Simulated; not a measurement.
# The perfect armchair MoS2 nanoribbon (N = 8, bare edges), part 2 of 4

Wanted: the relaxed geometry and the bands of the armchair MoS2 nanoribbon (N = 8, bare edges).

DFT PBE, plane waves, PAW; relaxation of a wire's period (the session's first sound run).

So far: The structure; The relaxed wire.

### 2. The relaxed wire (continued)

Relaxation path:

```tsv
step	energy less that of the first step (eV)	largest force component (eV/Å)	pressure (GPa)	volume (Å³)
1	0.0000	1.8878	-0.93	1010.57
2	-0.6399	0.7500	0.29	1000.25
3	-0.7041	0.2780	0.02	1003.28
4	-0.7223	0.1609	0.03	1002.74
5	-0.7257	0.0378	-0.01	1003.78
6	-0.7264	0.0207	0.02	1003.81
7	-0.7265	0.0035	0.01	1003.88
8*	-0.7262	0.0035	0.01	1003.88
```

Relaxation steps marked * repeat the geometry before them on a plane-wave basis chosen anew for their cell, so energy and pressure can jump there.

Forces are held to the 4 operations that the run works with; a distortion that breaks them can't arise in this run.

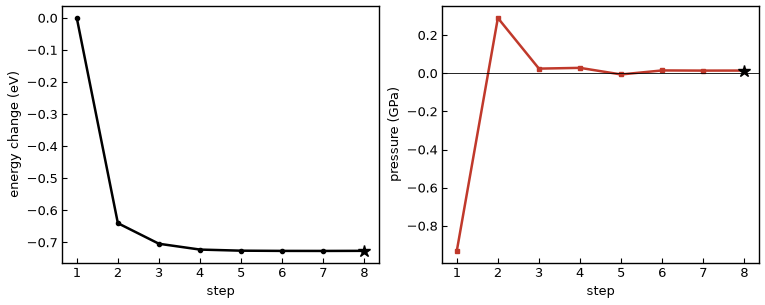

Energy and pressure along the relaxation. Stars mark steps on a basis chosen anew.

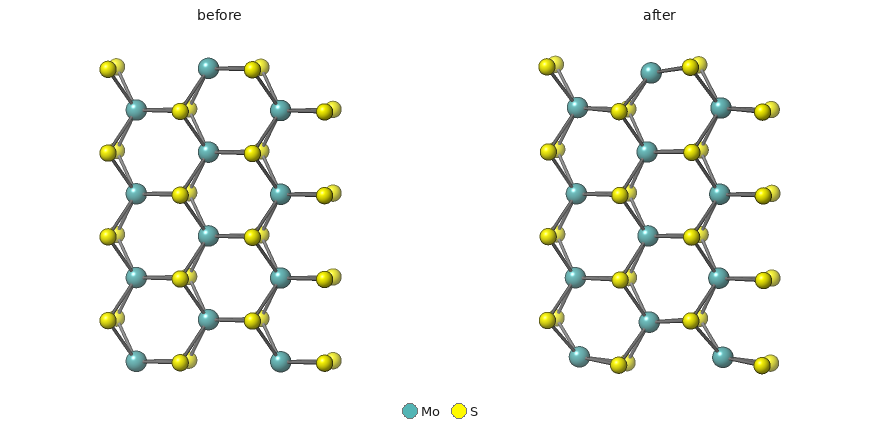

The structure before and after the relaxation, drawn at the same scale.

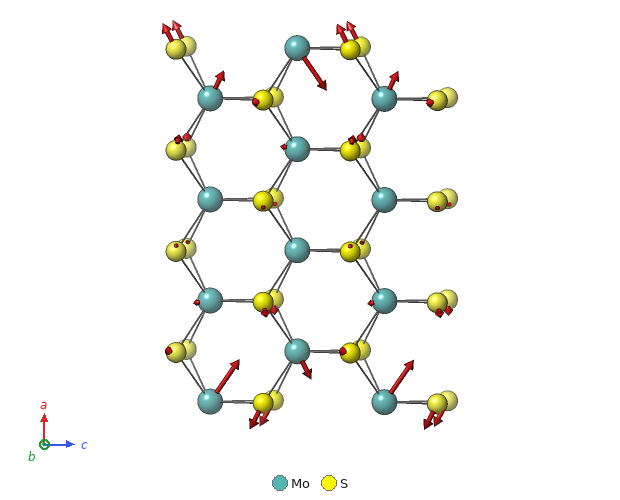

Displacements in the relaxation, exaggerated, measured against the changing cell; the longest in the cell stands for 0.21 Å. Some periodic images of atoms are drawn too.

```tsv
cell as run	before	after	change
c (Å)	5.508	5.471	-0.7 %
```

The atoms that moved most (Å, along periodic axes as changes of fractional coordinates times the final cell, across vacuum about the mean position):

```tsv
atom	dx	dy	dz	length
Mo16	-0.170	0.000	0.118	0.207
Mo1	0.170	0.000	0.118	0.207
S24	0.093	0.005	-0.048	0.105
S23	0.093	-0.005	-0.048	0.105
S6	-0.093	0.005	-0.048	0.105
S5	-0.093	-0.005	-0.048	0.105
Mo4	0.094	0.000	0.046	0.105
Mo13	-0.094	0.000	0.046	0.105
```

The relaxed structure:

```cif
data_structure
_symmetry_space_group_name_H-M 'P 1'
_symmetry_Int_Tables_number 1
_cell_length_a 18.1300
_cell_length_b 10.1200
_cell_length_c 5.4715
_cell_angle_alpha 90.000
_cell_angle_beta 90.000
_cell_angle_gamma 90.000
_cell_volume 1003.88
loop_
_atom_site_label
_atom_site_type_symbol
_atom_site_fract_x
_atom_site_fract_y
_atom_site_fract_z
_atom_site_occupancy
Mo1 Mo 0.20244 0.50000 0.02164 1
Mo2 Mo 0.36814 0.50000 0.99376 1
Mo3 Mo 0.54388 0.50000 0.00048 1
Mo4 Mo 0.72443 0.50000 0.00850 1
S5 S 0.18790 0.65370 0.32449 1
S6 S 0.18790 0.34630 0.32449 1
S7 S 0.36607 0.65140 0.33442 1
S8 S 0.36607 0.34860 0.33442 1
S9 S 0.54339 0.65508 0.33354 1
S10 S 0.54339 0.34492 0.33354 1
S11 S 0.71884 0.65798 0.32869 1
S12 S 0.71884 0.34202 0.32869 1
Mo13 Mo 0.27557 0.50000 0.50850 1
Mo14 Mo 0.45612 0.50000 0.50048 1
Mo15 Mo 0.63186 0.50000 0.49376 1
Mo16 Mo 0.79756 0.50000 0.52164 1
S17 S 0.28116 0.65798 0.82869 1
S18 S 0.28116 0.34202 0.82869 1
S19 S 0.45661 0.65508 0.83354 1
S20 S 0.45661 0.34492 0.83354 1
S21 S 0.63393 0.65140 0.83442 1
S22 S 0.63393 0.34860 0.83442 1
S23 S 0.81210 0.65370 0.82449 1
S24 S 0.81210 0.34630 0.82449 1
```

Numbers from this step:

* energy at zero smearing: -54094.6584 eV
* cell length along the wire: 5.471 Å

The cell's length comes to 5.471 Å with no moment.

### 3. The perfect wire

This step: DFT PBE, plane waves, PAW; bands of a perfect wire.

At the relaxed period the bands are computed along the axis; those that cross an energy going forward count the channels that a perfect wire would open there.

Contents of input.yaml:

```yaml
crystal:
  lattice:
    - [18.13, 0.0, 0.0]
    - [0.0, 10.12, 0.0]
    - [0.0, 0.0, 5.4714694772]
  atoms:
    - { symbol: Mo, position: [0.202443002, 0.5, 0.021644265] }
    - { symbol: Mo, position: [0.36813777, 0.5, 0.993755437] }
    - { symbol: Mo, position: [0.54388324, 0.5, 0.000482437] }
    - { symbol: Mo, position: [0.724426778, 0.5, 0.008495525] }
    - { symbol: S, position: [0.187902421, 0.653704229, 0.324493682] }
    - { symbol: S, position: [0.187902421, 0.346295771, 0.324493682] }
    - { symbol: S, position: [0.366074272, 0.651403514, 0.334424153] }
    - { symbol: S, position: [0.366074272, 0.348596486, 0.334424153] }
    - { symbol: S, position: [0.54339189, 0.655082607, 0.333541443] }
    - { symbol: S, position: [0.54339189, 0.344917393, 0.333541443] }
    - { symbol: S, position: [0.718844255, 0.65797759, 0.328685222] }
    - { symbol: S, position: [0.718844255, 0.34202241, 0.328685222] }
    - { symbol: Mo, position: [0.275573222, 0.5, 0.508495525] }
    - { symbol: Mo, position: [0.45611676, 0.5, 0.500482437] }
    - { symbol: Mo, position: [0.63186223, 0.5, 0.493755437] }
    - { symbol: Mo, position: [0.797556998, 0.5, 0.521644265] }
    - { symbol: S, position: [0.281155745, 0.65797759, 0.828685222] }
    - { symbol: S, position: [0.281155745, 0.34202241, 0.828685222] }
    - { symbol: S, position: [0.45660811, 0.655082607, 0.833541443] }
    - { symbol: S, position: [0.45660811, 0.344917393, 0.833541443] }
    - { symbol: S, position: [0.633925728, 0.651403514, 0.834424153] }
    - { symbol: S, position: [0.633925728, 0.348596486, 0.834424153] }
    - { symbol: S, position: [0.812097579, 0.653704229, 0.824493682] }
    - { symbol: S, position: [0.812097579, 0.346295771, 0.824493682] }
kpoints:
  mp_grid: { grid: [1, 1, 15] }
  band_path: { path: ["Γ", Z], npoints: 50 }
scf:
  occupations: { method: fermi_dirac, width: 0.05 }
hamiltonian:
  xc: pbe
output:
  dos: { e_range: [-5, 4] }
  write_potential: true
  write_density: true
  volumetric_format: npy
  elf: true
```

Launch:

```console
$ dft run input.yaml --threads 4 --pin off --max-ram 16384MiB --backend cpu --events-out ev --progress --plain --runs-dir out
```

Numbers of over 12 decimals in the logs are rounded to 6 here.

The log of the run:

```text
[...]
Crystal: 24 atoms, lattice volume = 1003.881 Å³
Basis set: ecut = 420 eV, 19591 PW (Γ)
Bands: 128, of which v1, the nominal top of the filled ones, is band 104 counted from 1 (103 counted from 0)
Symmetry: 4 space group operations
[...]
k-points: 8 of 15 (time reversal used)
[...]
SCF iter   1: F=—  HF=-54094.744443 eV  |F-HF|=—  |Δ(HF+E_count)|=         —  Δρ=8.64e-3  dr2=9.50e-1  ethr=1.77e-3  ⟨swp⟩=8.0  Hψ=4593  notcnv=0  defer=13
[...]
SCF iter  13: F=-54094.660944 eV  HF=-54094.660944 eV  |F-HF|=9.56e-9  |Δ(HF+E_count)|=   2.63e-8  Δρ=9.37e-7  dr2=1.96e-8  ethr=4.81e-11  ⟨swp⟩=8.4  Hψ=3516  notcnv=0
SCF 1 converged in 13 iterations: F = -54094.660944 eV  dr2 = 1.96e-8
[...]
NSCF: frozen V_eff on 51 k-points
WARN: The output density's exchange-correlation potential varies sharply where the density is thin. Do not read a vacuum level from v_tot or v_xc, or from such a field of the output density. On a cell that repeats whose density bears no net charge and no dipole along the vacuum's axis use v_es (v_loc + v_h of the components); under efield.dipole_correction with no amplitude use v_es + v_field, which holds any externa [...]
SCF converged after 13 iterations
Free energy (F): -54094.660944 eV
[...]
Internal energy: -54094.656753 eV  (E = F + TS)
E sigma→0 (E₀):  -54094.658848 eV
Entropy (-TS):   -0.004191 eV (-0.175 meV/atom)
Fermi energy:    1.599268 eV
[...]
--- Band table (eV; the first three rows and the last of 8) ---
  k-point 0: bands = [... 100 lower, 1.0359, 1.0534, 1.3080, 1.3492, 1.8800, 1.9318, 1.9380, 1.9464, ... 20 higher]
  k-point 1: bands = [... 100 lower, 1.0333, 1.0619, 1.3061, 1.3291, 1.8994, 1.9339, 1.9484, 1.9512, ... 20 higher]
  k-point 2: bands = [... 100 lower, 1.0319, 1.0833, 1.2785, 1.2932, 1.9249, 1.9529, 1.9570, 2.0105, ... 20 higher]
  k-point 7: bands = [... 100 lower, 1.0953, 1.1059, 1.1889, 1.1979, 1.9727, 1.9752, 2.4009, 2.4256, ... 20 higher]
```

Wall time 91 s (4 threads of Intel Xeon Platinum 8559C (Emerald Rapids), shared host); peak memory 5.3 GiB; 6 min of CPU time.

Numbers from this step:

| Property | Result |
| --- | --- |
| energy at zero smearing | -54094.6588 eV |
| band gap | 0.5308 eV |

The electronic bands at the labelled points (eV, zero at the Fermi level; v1 is the highest filled band, c1 the lowest empty one):

```tsv
point	v4	v3	v2	v1	c1	c2	c3	c4
Γ	-0.56	-0.55	-0.29	-0.25	0.28	0.33	0.34	0.35
Z	-0.50	-0.50	-0.41	-0.41	0.38	0.38	0.83	0.83
```

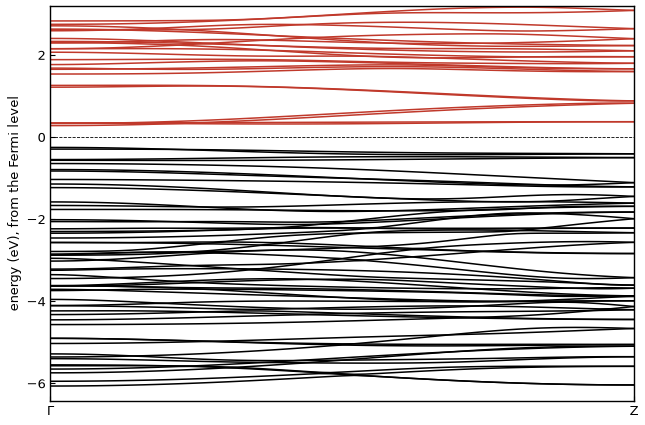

Electronic bands along the path; lines of filled and empty bands in two colours.

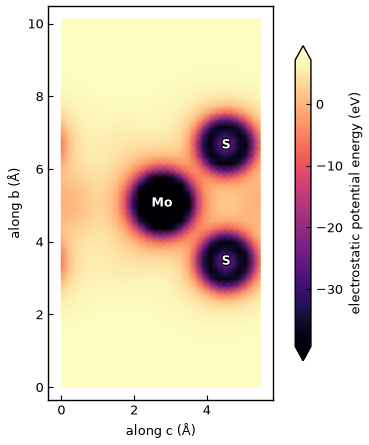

Electrostatic potential energy in the cb plane at fractional x = 0.276, with atoms of Mo and S within 0.2 Å of it. With pseudopotentials it is smooth inside the atoms' cores, unlike the true potential.

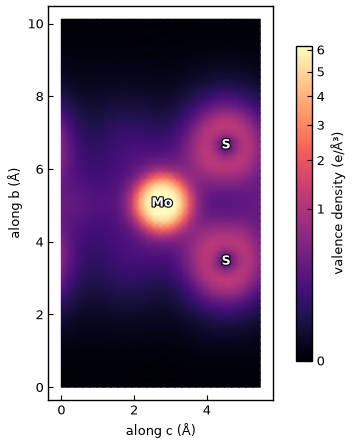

Valence density in the cb plane at fractional x = 0.276, with atoms of Mo and S within 0.2 Å of it. It is the smooth field of the valence electrons, not physical close to the nuclei. The colour scale is stretched toward low values.

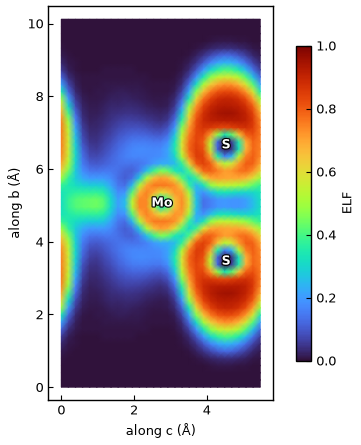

ELF in the cb plane at fractional x = 0.276, with atoms of Mo and S within 0.2 Å of it. It is the smooth field of the valence electrons, not physical close to the nuclei.

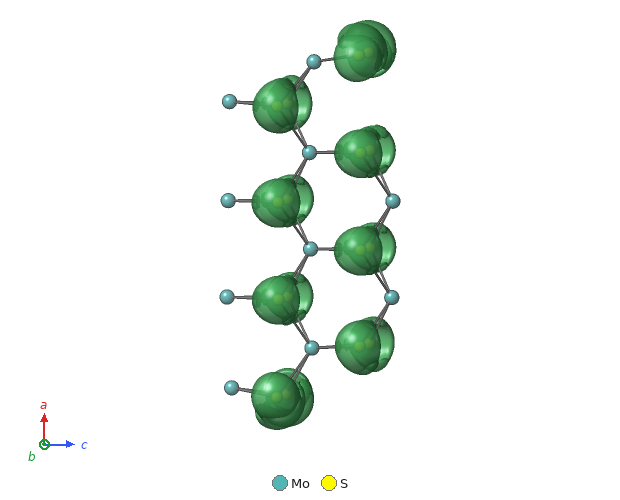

Surface of ELF = 0.85.

The gap is 0.531 eV, with spin left out.

The path shows a direct gap of 0.53 eV (valence top at Γ, conduction bottom at Γ).

### 4. Another level of theory, k-mesh 1×1×11

This step: DFT LDA, plane waves, PAW; bands of a perfect wire at the PBE geometry.

The atoms stay at the PBE geometry and the functional changes. At fixed atoms LDA and the gradient-corrected functionals usually give like bands; this run checks that. Against the first PBE run of this kind, the mesh along the wire has 11 points against 15.

Changes to input.yaml since step 3:

```diff
@@ -31,3 +31,3 @@
 kpoints:
-  mp_grid: { grid: [1, 1, 15] }
+  mp_grid: { grid: [1, 1, 11] }
   band_path: { path: ["Γ", Z], npoints: 50 }
@@ -36,8 +36,2 @@
 hamiltonian:
-  xc: pbe
-output:
-  dos: { e_range: [-5, 4] }
-  write_potential: true
-  write_density: true
-  volumetric_format: npy
-  elf: true
+  xc: lda
```

The log of the run:

```text
[...]
Crystal: 24 atoms, lattice volume = 1003.881 Å³
Basis set: ecut = 420 eV, 19591 PW (Γ)
Bands: 128, of which v1, the nominal top of the filled ones, is band 104 counted from 1 (103 counted from 0)
Symmetry: 4 space group operations
[...]
k-points: 6 of 11 (time reversal used)
[...]
SCF iter   1: F=—  HF=-52668.491712 eV  |F-HF|=—  |Δ(HF+E_count)|=         —  Δρ=8.84e-3  dr2=8.62e-1  ethr=1.77e-3  ⟨swp⟩=8.2  Hψ=3438  notcnv=0  defer=11
[...]
SCF iter  14: F=-52668.358699 eV  HF=-52668.358699 eV  |F-HF|=9.39e-10  |Δ(HF+E_count)|=   1.38e-8  Δρ=5.65e-7  dr2=4.49e-9  ethr=4.81e-11  ⟨swp⟩=1.0  Hψ=1751  notcnv=0
SCF 1 converged in 14 iterations: F = -52668.358699 eV  dr2 = 4.49e-9
[...]
SCF converged after 14 iterations
Free energy (F): -52668.358699 eV
[...]
Internal energy: -52668.351805 eV  (E = F + TS)
E sigma→0 (E₀):  -52668.355252 eV
Entropy (-TS):   -0.006894 eV (-0.287 meV/atom)
Fermi energy:    1.354255 eV
[...]
--- Band table (eV; the first three rows and the last of 6) ---
  k-point 0: bands = [... 100 lower, 0.8302, 0.8454, 1.0915, 1.1312, 1.6087, 1.6598, 1.6711, 1.6786, ... 20 higher]
  k-point 1: bands = [... 100 lower, 0.8264, 0.8621, 1.0876, 1.0960, 1.6460, 1.6612, 1.6802, 1.6970, ... 20 higher]
  k-point 2: bands = [... 100 lower, 0.8316, 0.8979, 1.0199, 1.0592, 1.6447, 1.6824, 1.7535, 1.8078, ... 20 higher]
  k-point 5: bands = [... 100 lower, 0.8906, 0.9049, 0.9716, 0.9842, 1.6925, 1.6958, 2.1374, 2.1637, ... 20 higher]
```

Wall time 82 s (4 threads); peak memory 5 GiB; 5.4 min of CPU time.

This step gave:

| Property | Result |
| --- | --- |
| energy at zero smearing | -52668.3553 eV |
| band gap | 0.4775 eV |

Electronic bands along the path, in eV, zero at the Fermi level; v1 is the highest filled band, c1 the lowest empty one:

```tsv
point	v4	v3	v2	v1	c1	c2	c3	c4
Γ	-0.52	-0.51	-0.26	-0.22	0.25	0.31	0.32	0.32
Z	-0.46	-0.46	-0.38	-0.38	0.34	0.34	0.81	0.81
```

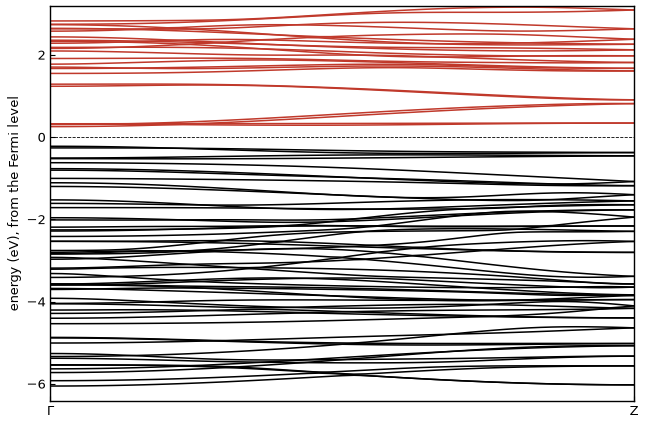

Electronic bands along the path; lines of filled and empty bands in two colours.

The gap is 0.478 eV, against 0.531 eV under PBE at the relaxed period.

### 5. Levels at the same atoms, k-mesh 1×1×11

This step: DFT PBEsol, plane waves, PAW; bands of a perfect wire at the PBE geometry.

The atoms stay at the PBE geometry and the functional changes. At fixed atoms LDA and the gradient-corrected functionals usually give like bands; this run checks that. Against the first PBE run of this kind, the mesh along the wire has 11 points against 15.

Changes to input.yaml since step 4:

```diff
@@ -36,2 +36,2 @@
 hamiltonian:
-  xc: lda
+  xc: pbesol
```

The log of the run:

```text
[...]
Crystal: 24 atoms, lattice volume = 1003.881 Å³
Basis set: ecut = 420 eV, 19591 PW (Γ)
Bands: 128, of which v1, the nominal top of the filled ones, is band 104 counted from 1 (103 counted from 0)
Symmetry: 4 space group operations
[...]
k-points: 6 of 11 (time reversal used)
[...]
--- Band table (eV; the first three rows and the last of 6) ---
  k-point 0: bands = [... 100 lower, 0.9968, 1.0138, 1.2638, 1.3053, 1.8224, 1.8700, 1.8713, 1.8784, ... 20 higher]
  k-point 1: bands = [... 100 lower, 0.9925, 1.0297, 1.2585, 1.2680, 1.8601, 1.8620, 1.8816, 1.9095, ... 20 higher]
  k-point 2: bands = [... 100 lower, 0.9961, 1.0632, 1.1890, 1.2283, 1.8497, 1.8875, 1.9671, 2.0205, ... 20 higher]
  k-point 5: bands = [... 100 lower, 1.0540, 1.0688, 1.1363, 1.1489, 1.9011, 1.9045, 2.3452, 2.3735, ... 20 higher]
[key lines of the parts left out:]
SCF converged after 14 iterations
Free energy (F): -53352.126819 eV
Fermi energy:    1.543609 eV
```

Wall time 80 s (4 threads); peak memory 5 GiB.

The gap is 0.517 eV, against 0.531 eV under PBE at the relaxed period.

### 6. Levels at the same atoms, cutoff 500 eV, k-mesh 1×1×11

This step: DFT r2SCAN, plane waves, PAW; bands of a perfect wire at the PBE geometry.

The atoms stay at the PBE geometry and the functional changes. r2SCAN also reads the kinetic-energy density; it often gives larger moments and wider gaps than PBE, at a higher cost. Against the first PBE run of this kind, the cutoff is 500 eV against 420 and the mesh along the wire has 11 points against 15.

Changes to input.yaml since step 5:

```diff
@@ -36,2 +36,2 @@
 hamiltonian:
-  xc: pbesol
+  xc: r2scan
```

The log of the run:

```text
[...]
Crystal: 24 atoms, lattice volume = 1003.881 Å³
Basis set: ecut = 500 eV, 25425 PW (Γ), exchange–correlation on 540×300×160 points (64 copies of the dense FFT grid, shifted against one another)
Bands: 128, of which v1, the nominal top of the filled ones, is band 104 counted from 1 (103 counted from 0)
Symmetry: 4 space group operations
[...]
k-points: 6 of 11 (time reversal used)
[...]
--- Band table (eV; the first three rows and the last of 6) ---
  k-point 0: bands = [... 100 lower, 0.8472, 0.8641, 1.1265, 1.1713, 1.8711, 1.9171, 1.9511, 1.9595, ... 20 higher]
  k-point 1: bands = [... 100 lower, 0.8437, 0.8784, 1.1207, 1.1337, 1.9060, 1.9467, 1.9530, 1.9652, ... 20 higher]
  k-point 2: bands = [... 100 lower, 0.8465, 0.9085, 1.0567, 1.0926, 1.9427, 1.9776, 2.0051, 2.0570, ... 20 higher]
  k-point 5: bands = [... 100 lower, 0.9042, 0.9195, 1.0125, 1.0247, 2.0009, 2.0053, 2.3601, 2.3886, ... 20 higher]
[key lines of the parts left out:]
SCF converged after 14 iterations
Free energy (F): -54248.592083 eV
Fermi energy:    1.513519 eV
```

Run time: 2.2 min. Hardware: 4 threads; peak memory 7.4 GiB.

Electronic bands along the path, in eV, zero at the Fermi level; v1 is the highest filled band, c1 the lowest empty one:

```tsv
point	v4	v3	v2	v1	c1	c2	c3	c4
Γ	-0.67	-0.65	-0.39	-0.34	0.36	0.40	0.44	0.45
Z	-0.60	-0.60	-0.49	-0.49	0.49	0.49	0.89	0.89
```

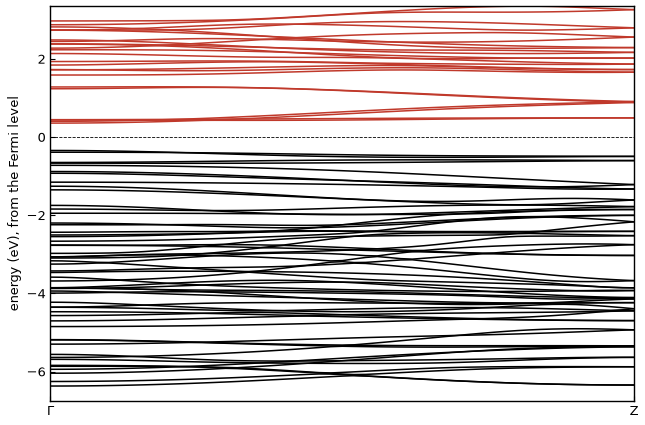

Electronic bands along the path; lines of filled and empty bands in two colours.

The gap is 0.700 eV, against 0.531 eV under PBE at the relaxed period.

### 7. The series together

Times are for 4 threads of Intel Xeon Platinum 8559C (Emerald Rapids), shared host. The series side by side:

```tsv
no.	level	band gap (eV)	time	memory (GiB)
1	LDA	0.4775	82 s	5.0
2	PBEsol	0.5171	80 s	5.0
3	r2SCAN	0.6998	2.2 min	7.4
```

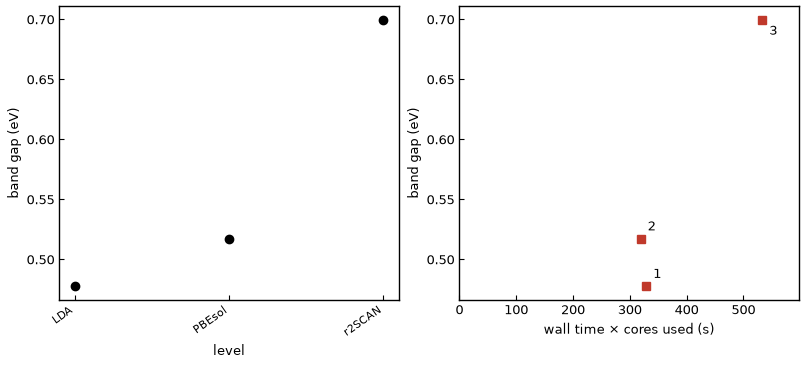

The series as plots; the last panel sets the first result against cost, with the runs numbered as in the table.

(Continued in part 3 of 4.)

[Logs are printed without paths, hosts, clocks, repeated set-up lines and the standing remarks that a program may print on its own settings, such as how far it seeks lower states.]

[Hosts, paths, dates, database ids (printed as entryN), source tags and the programs' standing remarks are cut or masked in the printed files.]
